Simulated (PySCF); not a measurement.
## Geometry relaxation, with input and output: C2H3F2O (charge −1) (part 1 of 2)

System: C2H3F2O, charge −1.
Method: MP2/6-31G, RHF (PySCF 2.14.0).

The geometry comes from this level: GFN2-xTB. Figures and captions count atoms from 1; the log counts them from 0 in places.

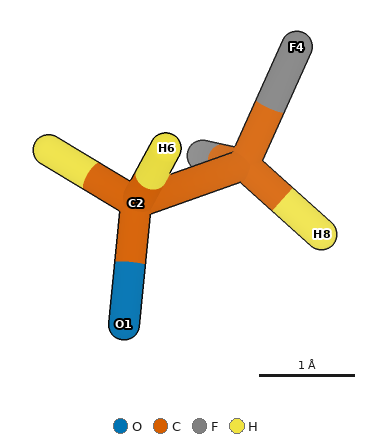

Fig. 1: The structure as given in the input (stick view, seen at a tilt; atoms are numbered from 1 in the order of the input). Bond lengths as drawn: C–C 1.58 Å, C–F 1.37 to 1.38 Å, C–H 1.10 to 1.15 Å and C–O 1.29 Å.

Input file (calc.py):
```python
from pyscf import gto, mp
from pyscf.geomopt.geometric_solver import kernel as optimise

mol = gto.M(
    atom=[
    ('O', (-1.495490, -0.014640, 1.060770)),
    ('C', (-0.242400, 0.167470, 0.795540)),
    ('C', (0.136470, -0.184750, -0.693220)),
    ('F', (1.453820, -0.574620, -0.857800)),
    ('F', (0.003110, 0.869180, -1.558340)),
    ('H', (0.487650, -0.490260, 1.388670)),
    ('H', (0.151330, 1.227040, 0.937930)),
    ('H', (-0.494480, -0.999420, -1.073540)),
],
    basis='6-31g',
    max_memory=1860,
    charge=-1,
    verbose=3,
)

calc0 = mol.RHF()
calc0.conv_tol = 1e-10
calc0.kernel()
if not calc0.converged:
    calc0 = calc0.newton().run(calc0.mo_coeff, calc0.mo_occ)
pt = mp.MP2(calc0, frozen=5).run()
converged, mol_eq = optimise(pt, maxsteps=60, convergence_set='GAU_TIGHT')
print('converged:', converged)
print(mol_eq.tostring())

calc0.reset(mol_eq)
mol = mol_eq
calc0.kernel()
if not calc0.converged:
    calc0 = calc0.newton().run(calc0.mo_coeff, calc0.mo_occ)
pt = mp.MP2(calc0, frozen=5).run()
etot = pt.e_tot
print('E = %.10f Eh' % etot)
```

Machine: 1 thread of Arm Neoverse V2, 24 GiB of memory available, shared host.

Command:
```bash
OMP_NUM_THREADS=1 python calc.py
```

Output:
```
converged SCF energy = -351.047721080572
E(RMP2) = -351.588265260222  E_corr = -0.540544179650027
E(SCS-RMP2) = -351.577019264748  E_corr = -0.529298184176453

#|     Arguments passed to driver run_optimizer():      |#
convergence_set           GAU_TIGHT
customengine              <pyscf.geomopt.geometric_solver.PySCFEngine object>
maxiter                   60
----------------------------------------------------------
Custom engine selected.
Bonds will be generated from interatomic distances less than 1.20 times sum of covalent radii
24 internal coordinates being used (instead of 24 Cartesians)
Internal coordinate system (atoms numbered from 1):
Distance 1-2
Distance 2-3
Distance 2-6
Distance 2-7
Distance 3-4
Distance 3-5
Distance 3-8
Angle 1-2-3
Angle 1-2-6
Angle 1-2-7
Angle 3-2-6
Angle 3-2-7
Angle 6-2-7
Angle 2-3-4
Angle 2-3-5
Angle 2-3-8
Angle 4-3-5
Angle 4-3-8
Angle 5-3-8
Dihedral 1-2-3-4
Dihedral 1-2-3-5
Dihedral 1-2-3-8
Dihedral 6-2-3-4
Dihedral 6-2-3-5
Dihedral 6-2-3-8
Dihedral 7-2-3-4
Dihedral 7-2-3-5
Dihedral 7-2-3-8
Translation-X 1-8
Translation-Y 1-8
Translation-Z 1-8
Rotation-A 1-8
Rotation-B 1-8
Rotation-C 1-8
<class 'geometric.internal.Distance'> : 7
<class 'geometric.internal.Angle'> : 12
<class 'geometric.internal.Dihedral'> : 9
<class 'geometric.internal.TranslationX'> : 1
<class 'geometric.internal.TranslationY'> : 1
<class 'geometric.internal.TranslationZ'> : 1
<class 'geometric.internal.RotationA'> : 1
<class 'geometric.internal.RotationB'> : 1
<class 'geometric.internal.RotationC'> : 1
> ===== Optimization Info: ====
> Job type: Energy minimization
> Maximum number of optimization cycles: 60
> Initial / maximum trust radius (Angstrom): 0.100 / 0.300
> Convergence Criteria:
> Will converge when all 5 criteria are reached:
>  |Delta-E| < 1.00e-06
>  RMS-Grad  < 1.00e-05
>  Max-Grad  < 1.50e-05
>  RMS-Disp  < 4.00e-05
>  Max-Disp  < 6.00e-05
> === End Optimization Info ===

Geometry optimization cycle 1
Cartesian coordinates (Angstrom)
 Atom        New coordinates             dX        dY        dZ
   O  -1.495490  -0.014640   1.060770    0.000000  0.000000  0.000000
   C  -0.242400   0.167470   0.795540    0.000000  0.000000  0.000000
   C   0.136470  -0.184750  -0.693220    0.000000  0.000000  0.000000
   F   1.453820  -0.574620  -0.857800    0.000000  0.000000  0.000000
   F   0.003110   0.869180  -1.558340    0.000000  0.000000  0.000000
   H   0.487650  -0.490260   1.388670    0.000000  0.000000  0.000000
   H   0.151330   1.227040   0.937930    0.000000  0.000000  0.000000
   H  -0.494480  -0.999420  -1.073540    0.000000  0.000000  0.000000

WARN: Mole.unit (angstrom) is changed to Bohr

converged SCF energy = -351.047721080573
E(RMP2_Scanner) = -351.58826526042  E_corr = -0.540544179846997
E(SCS-RMP2_Scanner) = -351.57701926414  E_corr = -0.529298183566657
--------------- RMP2_Scanner gradients ---------------
         x                y                z
0 O     0.0790822650     0.0092411114    -0.0118237739
1 C    -0.0614451327    -0.0025596027     0.0115979551
2 C     0.0353007998     0.0258944392    -0.0359020249
3 F    -0.0531214297     0.0172660223     0.0022718569
4 F     0.0124473937    -0.0481178893     0.0349565014
5 H    -0.0065232107    -0.0021310848     0.0013883497
6 H    -0.0084619185    -0.0008928931     0.0023192327
7 H     0.0027212330     0.0012998970    -0.0048080969
----------------------------------------------
cycle 1: E = -351.58826526  dE = -351.588  norm(grad) = 0.14345
Step    0 : Gradient = 5.072e-02/8.049e-02 (rms/max) Energy = -351.5882652604
Hessian Eigenvalues: 2.30000e-02 5.00000e-02 5.00000e-02 ... 4.84405e-01 5.09706e-01 6.89640e-01

Geometry optimization cycle 2
Cartesian coordinates (Angstrom)
 Atom        New coordinates             dX        dY        dZ
   O  -1.571386  -0.000009   1.037075   -0.075896  0.014631 -0.023695
   C  -0.246222   0.152710   0.796995   -0.003822 -0.014760  0.001455
   C   0.143977  -0.184517  -0.684705    0.007507  0.000233  0.008515
   F   1.523832  -0.582790  -0.839615    0.070012 -0.008170  0.018185
   F  -0.059463   0.925297  -1.567524   -0.062573  0.056117 -0.009184
   H   0.504320  -0.501180   1.376482    0.016670 -0.010920 -0.012188
   H   0.204181   1.200450   0.904122    0.052851 -0.026590 -0.033808
   H  -0.499229  -1.009960  -1.022819   -0.004749 -0.010540  0.050721
converged SCF energy = -351.049295774103
E(RMP2_Scanner) = -351.601139383926  E_corr = -0.551843609822159
E(SCS-RMP2_Scanner) = -351.589529251458  E_corr = -0.540233477354767
--------------- RMP2_Scanner gradients ---------------
         x                y                z
0 O     0.0123602189     0.0025411747    -0.0010047429
1 C    -0.0298422652    -0.0075155448     0.0086850392
2 C     0.0205010388     0.0104205430    -0.0176387910
3 F    -0.0059392287    -0.0021104688     0.0046572988
4 F    -0.0025022660    -0.0032799811     0.0058638361
5 H     0.0071766604    -0.0013875108    -0.0002263951
6 H     0.0025565661     0.0023593470    -0.0045454711
7 H    -0.0043107242    -0.0010275592     0.0042092259
----------------------------------------------
cycle 2: E = -351.601139384  dE = -0.0128741  norm(grad) = 0.0475305
Step    1 : Displace = 5.835e-02/8.455e-02 (rms/max) Trust = 1.000e-01 (=) Grad = 1.680e-02/3.198e-02 (rms/max) E (change) = -351.6011393839 (-1.287e-02) Quality = 0.975
Hessian Eigenvalues: 2.24962e-02 5.00000e-02 5.00000e-02 ... 4.56796e-01 4.99920e-01 6.42742e-01

Geometry optimization cycle 3
Cartesian coordinates (Angstrom)
 Atom        New coordinates             dX        dY        dZ
   O  -1.576314   0.017029   1.023999   -0.004929  0.017038 -0.013076
   C  -0.229857   0.162992   0.797824    0.016365  0.010282  0.000829
   C   0.131318  -0.197098  -0.676297   -0.012659 -0.012580  0.008407
   F   1.530530  -0.560872  -0.869124    0.006698  0.021918 -0.029508
   F  -0.073533   0.909612  -1.585370   -0.014071 -0.015685 -0.017846
   H   0.479564  -0.501874   1.397362   -0.024756 -0.000694  0.020880
   H   0.223590   1.199336   0.948808    0.019409 -0.001115  0.044687
   H  -0.485288  -1.029124  -1.037192    0.013941 -0.019164 -0.014373
converged SCF energy = -351.050948197489
E(RMP2_Scanner) = -351.603167094607  E_corr = -0.55221889711875
E(SCS-RMP2_Scanner) = -351.591607524925  E_corr = -0.540659327436388
--------------- RMP2_Scanner gradients ---------------
         x                y                z
0 O     0.0049527421    -0.0002250923     0.0004943066
1 C    -0.0129673622    -0.0013328699     0.0041438186
2 C     0.0056219587    -0.0018939517    -0.0068637066
3 F    -0.0010095676    -0.0003326882     0.0006151247
4 F     0.0004546206     0.0007792817    -0.0002385127
5 H     0.0029334369     0.0006833916     0.0009609046
6 H     0.0021104029     0.0028379749     0.0014113321
7 H    -0.0020962315    -0.0005160461    -0.0005232674
----------------------------------------------
cycle 3: E = -351.603167095  dE = -0.00202771  norm(grad) = 0.0180565
Step    2 : Displace = 3.082e-02/4.905e-02 (rms/max) Trust = 1.414e-01 (+) Grad = 6.384e-03/1.368e-02 (rms/max) E (change) = -351.6031670946 (-2.028e-03) Quality = 1.201
Hessian Eigenvalues: 1.90127e-02 5.00000e-02 5.00000e-02 ... 4.58738e-01 5.02556e-01 6.30902e-01

Geometry optimization cycle 4
Cartesian coordinates (Angstrom)
 Atom        New coordinates             dX        dY        dZ
   O  -1.579339   0.043339   0.994715   -0.003025  0.026310 -0.029283
   C  -0.214673   0.162506   0.794553    0.015184 -0.000486 -0.003271
   C   0.126475  -0.198184  -0.659785   -0.004843 -0.001086  0.016512
   F   1.536298  -0.533639  -0.877882    0.005768  0.027233 -0.008759
   F  -0.103687   0.902596  -1.577645   -0.030153 -0.007016  0.007725
   H   0.458417  -0.522150   1.400400   -0.021147 -0.020275  0.003038
   H   0.245019   1.185908   0.946165    0.021430 -0.013428 -0.002643
   H  -0.468501  -1.040376  -1.020511    0.016787 -0.011253  0.016680
converged SCF energy = -351.051913624946
E(RMP2_Scanner) = -351.60378304716  E_corr = -0.551869422214155
E(SCS-RMP2_Scanner) = -351.592169670287  E_corr = -0.540256045341387
--------------- RMP2_Scanner gradients ---------------
         x                y                z
0 O     0.0021370904    -0.0006758727    -0.0006652506
1 C    -0.0027559559    -0.0004761105     0.0021446722
2 C    -0.0008404412    -0.0033545761     0.0034048397
3 F     0.0002920738    -0.0001984186    -0.0005843357
4 F     0.0007068564     0.0024160225    -0.0026893717
5 H     0.0007533965     0.0007349097    -0.0004271963
6 H    -0.0000110713     0.0005343439    -0.0004330428
7 H    -0.0002819487     0.0010197018    -0.0007503149
----------------------------------------------
cycle 4: E = -351.603783047  dE = -0.000615953  norm(grad) = 0.00767606
Step    3 : Displace = 2.777e-02/3.974e-02 (rms/max) Trust = 2.000e-01 (+) Grad = 2.714e-03/4.853e-03 (rms/max) E (change) = -351.6037830472 (-6.160e-04) Quality = 1.222
Hessian Eigenvalues: 1.23341e-02 5.00000e-02 5.00000e-02 ... 4.59550e-01 5.06424e-01 6.20963e-01

Geometry optimization cycle 5
Cartesian coordinates (Angstrom)
 Atom        New coordinates             dX        dY        dZ
   O  -1.582184   0.071255   0.981222   -0.002845  0.027916 -0.013494
   C  -0.207827   0.162174   0.789291    0.006846 -0.000332 -0.005263
   C   0.127545  -0.198846  -0.658039    0.001070 -0.000662  0.001746
   F   1.543961  -0.510526  -0.883820    0.007663  0.023113 -0.005938
   F  -0.131304   0.894521  -1.573678   -0.027618 -0.008075  0.003967
   H   0.438386  -0.538639   1.402360   -0.020031 -0.016490  0.001960
   H   0.263628   1.174408   0.953349    0.018609 -0.011499  0.007184
   H  -0.452194  -1.054347  -1.010675    0.016306 -0.013971  0.009837
converged SCF energy = -351.052232097302
E(RMP2_Scanner) = -351.603981807488  E_corr = -0.551749710185915
E(SCS-RMP2_Scanner) = -351.592354943028  E_corr = -0.540122845725947
--------------- RMP2_Scanner gradients ---------------
         x                y                z
0 O    -0.0001556614    -0.0003480376     0.0001207569
1 C     0.0021033204    -0.0004072567    -0.0012281386
2 C    -0.0014273385    -0.0027131523     0.0040701137
3 F     0.0009338189    -0.0004166985    -0.0004648365
4 F     0.0000724019     0.0023707940    -0.0020284392
5 H    -0.0002522689     0.0008346620    -0.0000320097
6 H    -0.0011208093    -0.0002936642    -0.0001053307
7 H    -0.0001534631     0.0009733534    -0.0003321159
----------------------------------------------
cycle 5: E = -351.603981807  dE = -0.00019876  norm(grad) = 0.00681328
Step    4 : Displace = 2.314e-02/3.140e-02 (rms/max) Trust = 2.828e-01 (+) Grad = 2.409e-03/5.096e-03 (rms/max) E (change) = -351.6039818075 (-1.988e-04) Quality = 1.394
Hessian Eigenvalues: 6.33302e-03 5.00000e-02 5.00000e-02 ... 4.55830e-01 4.84528e-01 6.18926e-01

Geometry optimization cycle 6
Cartesian coordinates (Angstrom)
 Atom        New coordinates             dX        dY        dZ
   O  -1.586443   0.103769   0.969013   -0.004259  0.032514 -0.012209
   C  -0.205134   0.163239   0.787592    0.002693  0.001065 -0.001699
   C   0.128382  -0.197899  -0.658137    0.000837  0.000947 -0.000098
   F   1.550253  -0.479995  -0.886661    0.006292  0.030531 -0.002841
   F  -0.161349   0.881069  -1.572297   -0.030045 -0.013453  0.001381
   H   0.416661  -0.560849   1.399144   -0.021725 -0.022210 -0.003216
   H   0.288891   1.162136   0.962256    0.025263 -0.012273  0.008908
   H  -0.431250  -1.071468  -1.000901    0.020944 -0.017121  0.009773
converged SCF energy = -351.052504897084
E(RMP2_Scanner) = -351.604119758235  E_corr = -0.551614861150479
E(SCS-RMP2_Scanner) = -351.592493698689  E_corr = -0.539988801605033
--------------- RMP2_Scanner gradients ---------------
         x                y                z
0 O    -0.0023397915    -0.0002474953     0.0001606297
1 C     0.0044584484     0.0002048113    -0.0014127121
2 C    -0.0007378486    -0.0006565827     0.0019288226
3 F     0.0003308110    -0.0003036791    -0.0001456394
4 F    -0.0000776792     0.0007329589    -0.0002589692
5 H    -0.0004246090     0.0002022513    -0.0000390823
6 H    -0.0010795163    -0.0002863096    -0.0001764471
7 H    -0.0001298148     0.0003540451    -0.0000566021
----------------------------------------------
cycle 6: E = -351.604119758  dE = -0.000137951  norm(grad) = 0.00588666
Step    5 : Displace = 2.732e-02/3.558e-02 (rms/max) Trust = 3.000e-01 (+) Grad = 2.081e-03/4.681e-03 (rms/max) E (change) = -351.6041197582 (-1.380e-04) Quality = 1.297
Hessian Eigenvalues: 4.95021e-03 5.00000e-02 5.00000e-02 ... 4.44544e-01 4.85436e-01 6.58406e-01

Geometry optimization cycle 7
Cartesian coordinates (Angstrom)
 Atom        New coordinates             dX        dY        dZ
   O  -1.588057   0.121296   0.968734   -0.001613  0.017527 -0.000279
   C  -0.207581   0.163367   0.787904   -0.002447  0.000128  0.000312
   C   0.128533  -0.196768  -0.660508    0.000151  0.001131 -0.002371
   F   1.552995  -0.462445  -0.885753    0.002741  0.017550  0.000907
   F  -0.174831   0.872589  -1.576082   -0.013482 -0.008480 -0.003785
   H   0.405459  -0.572131   1.396394   -0.011202 -0.011282 -0.002750
   H   0.302856   1.154345   0.967850    0.013965 -0.007790  0.005594
   H  -0.419364  -1.080252  -0.998529    0.011886 -0.008784  0.002372
converged SCF energy = -351.052619210877
E(RMP2_Scanner) = -351.604171850939  E_corr = -0.55155264006214
E(SCS-RMP2_Scanner) = -351.592551816239  E_corr = -0.539932605362353
--------------- RMP2_Scanner gradients ---------------
         x                y                z
0 O    -0.0022653176    -0.0000734823     0.0002586236
1 C     0.0033375489     0.0000262348    -0.0005383668
2 C    -0.0000628982     0.0007098526    -0.0005822240
3 F    -0.0001526100    -0.0001432297     0.0000202386
4 F     0.0001242239    -0.0004328241     0.0005888664
5 H    -0.0002914146     0.0000639468     0.0001372829
6 H    -0.0006063392    -0.0001755759    -0.0000782859
7 H    -0.0000831931     0.0000250779     0.0001938652
----------------------------------------------
cycle 7: E = -351.604171851  dE = -5.20927e-05  norm(grad) = 0.00431647
Step    6 : Displace = 1.448e-02/1.801e-02 (rms/max) Trust = 3.000e-01 (=) Grad = 1.526e-03/3.381e-03 (rms/max) E (change) = -351.6041718509 (-5.209e-05) Quality = 1.315
Hessian Eigenvalues: 4.57553e-03 5.00000e-02 5.00000e-02 ... 4.52557e-01 4.91754e-01 6.31198e-01

Geometry optimization cycle 8
Cartesian coordinates (Angstrom)
 Atom        New coordinates             dX        dY        dZ
   O  -1.588049   0.129293   0.970696    0.000008  0.007997  0.001961
   C  -0.210698   0.163773   0.788361   -0.003116  0.000406  0.000457
   C   0.127873  -0.196697  -0.661155   -0.000661  0.000071 -0.000647
   F   1.554074  -0.453663  -0.882432    0.001080  0.008782  0.003322
   F  -0.180483   0.868555  -1.578989   -0.005652 -0.004033 -0.002907
   H   0.401022  -0.577493   1.392610   -0.004437 -0.005362 -0.003784
   H   0.310084   1.150664   0.970141    0.007228 -0.003681  0.002290
   H  -0.413814  -1.084432  -0.999221    0.005550 -0.004180 -0.000692
converged SCF energy = -351.052635193336
E(RMP2_Scanner) = -351.604191728655  E_corr = -0.551556535319818
E(SCS-RMP2_Scanner) = -351.592569021337  E_corr = -0.539933828001739
--------------- RMP2_Scanner gradients ---------------
         x                y                z
0 O    -0.0010935769    -0.0000927434     0.0000817251
1 C     0.0013005400     0.0000881150     0.0001496741
2 C     0.0001111643     0.0007506040    -0.0010823761
3 F    -0.0002299782    -0.0000088947     0.0000918199
4 F     0.0002082561    -0.0006727995     0.0007100152
5 H    -0.0001115368     0.0000290163    -0.0001002854
6 H    -0.0000887962     0.0000254955     0.0000082417
7 H    -0.0000960722    -0.0001187932     0.0001411855
----------------------------------------------
cycle 8: E = -351.604191729  dE = -1.98777e-05  norm(grad) = 0.00241181
Step    7 : Displace = 7.131e-03/9.210e-03 (rms/max) Trust = 3.000e-01 (=) Grad = 8.527e-04/1.322e-03 (rms/max) E (change) = -351.6041917287 (-1.988e-05) Quality = 1.278
Hessian Eigenvalues: 4.48348e-03 5.00000e-02 5.00000e-02 ... 4.60587e-01 4.85236e-01 5.28968e-01

Geometry optimization cycle 9
Cartesian coordinates (Angstrom)
 Atom        New coordinates             dX        dY        dZ
   O  -1.587542   0.132519   0.972305    0.000507  0.003226  0.001609
   C  -0.212249   0.163347   0.788628   -0.001552 -0.000425  0.000267
   C   0.127452  -0.196981  -0.661033   -0.000420 -0.000285  0.000122
   F   1.554558  -0.450615  -0.881145    0.000484  0.003047  0.001287
   F  -0.182568   0.867635  -1.580727   -0.002085 -0.000920 -0.001738
   H   0.399511  -0.579079   1.392603   -0.001512 -0.001586 -0.000007
   H   0.312450   1.148769   0.970174    0.002366 -0.001895  0.000033
   H  -0.411602  -1.085594  -1.000794    0.002212 -0.001162 -0.001573
converged SCF energy = -351.052589658275
E(RMP2_Scanner) = -351.604196789984  E_corr = -0.551607131708709
E(SCS-RMP2_Scanner) = -351.59256947531  E_corr = -0.539979817035009
--------------- RMP2_Scanner gradients ---------------
         x                y                z
0 O    -0.0001789528     0.0000122938     0.0000208334
1 C     0.0001064745    -0.0001373294     0.0001832836
2 C     0.0000013356     0.0004719061    -0.0005448345
3 F    -0.0000606188    -0.0000071430     0.0000192199
4 F     0.0001176312    -0.0003440390     0.0002355374
5 H     0.0000091565     0.0000360113     0.0000199759
6 H     0.0000205768     0.0000119949    -0.0000022851
7 H    -0.0000156029    -0.0000436946     0.0000682693
```

The PySCF run behind this (8 atoms in its input) took 34 s of wall time on one thread of Arm Neoverse V2. The machine was shared with other jobs, which can slow a run.
